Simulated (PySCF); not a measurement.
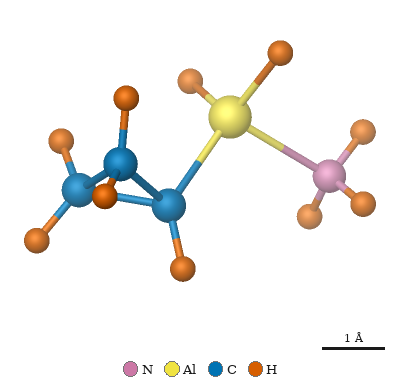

Starting structure of C3H10AlN. Style: ball-and-stick. Shown at a tilt.

The start comes from GFN2-xTB. Its atoms were then displaced at random by about 0.01 Å.

Level of theory: PySCF, PBE0-D3(BJ)/def2-SVP geometry optimisation, gas phase.

```xyz
15

N     2.5262    0.0331    0.2329
Al    0.5747    0.6887    0.5516
C    -0.5723   -0.6746   -0.3516
C    -1.8939   -0.5674    0.2914
C    -1.6947    0.0550   -1.0374
H     2.6634   -0.8700    0.5969
H     2.7459    0.0544   -0.7618
H     3.1488    0.7092    0.6964
H     0.6162    0.7137    2.1390
H     0.6889    2.0889   -0.1365
H    -0.3811   -1.6611   -0.7675
H    -2.5499   -1.4474    0.3510
H    -2.0680    0.0978    1.1428
H    -1.6569    1.1487   -1.0555
H    -2.1626   -0.3864   -1.8990
```

Q: What does the optimiser find from here?

A: The atom that moves furthest after the best rigid fit is H10 (1.25 Å). Largest moves by element: H 1.25 Å, Al 0.69 Å, C 0.62 Å, N 0.54 Å. Among the contacts that change: Al2–H10 1.564 → 1.611 Å, C3–C4 1.474 → 1.513 Å, N1–H6 0.983 → 1.021 Å, Al2–C3 1.997 → 1.969 Å. Among the angles between lasting bonds that change: Al2–C3–H11 133.7° → 118.5°, Al2–C3–C4 105.5° → 120.6°, Al2–C3–C5 107.7° → 118.9°. Among other motions, torsion angles change about Al2–C3 by about 70°. Over 15 geometry steps the energy falls by 8.73 kcal/mol. Cost: 2.1 min on 1 thread of Arm Neoverse N1, on a shared host.

The structure at the end:

```xyz
15

N     2.2070    0.2746   -0.1346
Al    0.6266    0.4394    1.1969
C    -0.6765   -0.6838    0.2392
C    -2.0951   -0.2041    0.0241
C    -1.1568   -0.2431   -1.1343
H     2.5669   -0.6801   -0.1706
H     1.8700    0.5057   -1.0709
H     2.9915    0.8928    0.0757
H     1.3322   -0.1105    2.5328
H     0.3417    2.0197    1.0669
H    -0.6042   -1.7754    0.3416
H    -2.9057   -0.9391    0.0493
H    -2.3814    0.7761    0.4210
H    -0.8071    0.7149   -1.5407
H    -1.3246   -1.0044   -1.9036
```

The end point in the same view:

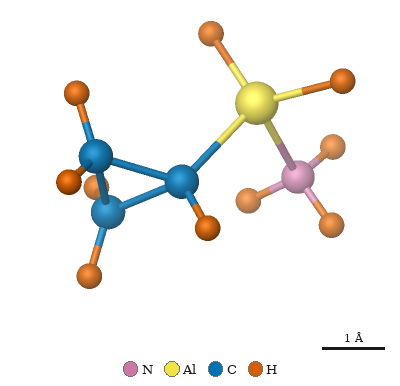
